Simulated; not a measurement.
# Amorphous In₂O₃ at 6.21 g/cm³: density of states by PBEsol, PBE, r²SCAN and HSE06

Amorphous In₂O₃ at 6.21 g/cm³. The cell has 75 atoms. It was melted and quenched with a machine-learned potential, then relaxed with PBE. The same atoms were then run with PBEsol, PBE, r²SCAN and HSE06, each at the Γ point alone. Each curve has its zero at its own highest filled level.

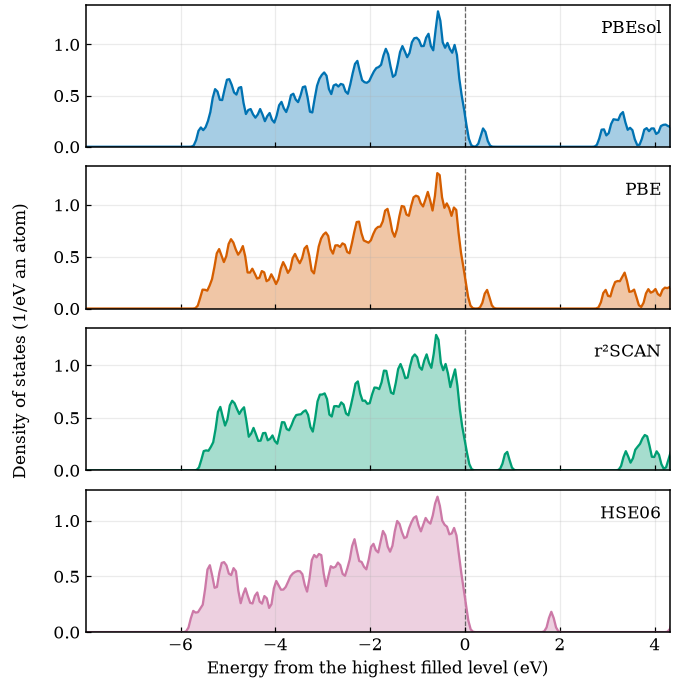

| functional | gap (eV) |
| --- | --- |
| PBEsol | 0.39 |
| PBE | 0.45 |
| r²SCAN | 0.87 |
| HSE06 | 1.82 |

The lone PBEsol peak at 0.4 eV is a single level: the Γ point catches only the bottom of that band here and with the other functionals, and more k-points would fill the empty stretch above it. From PBEsol to HSE06 the gap grows by 1.43 eV, from 0.39 to 1.82 eV. Spin–orbit coupling is left out.

Values given without a source come from calculations.

Run times and hardware (SCF and DOS, In2O3, 75 atoms, k-mesh 1×1×1), all on 4 threads of Arm Neoverse V1, shared host:

| level | cutoff | wall time |
| --- | --- | --- |
| PBE | 420 eV | 25 s |
| HSE06 | 420 eV | 5.8 min |
| r2SCAN | 500 eV | 53 s |
| PBEsol | 420 eV | 24 s |
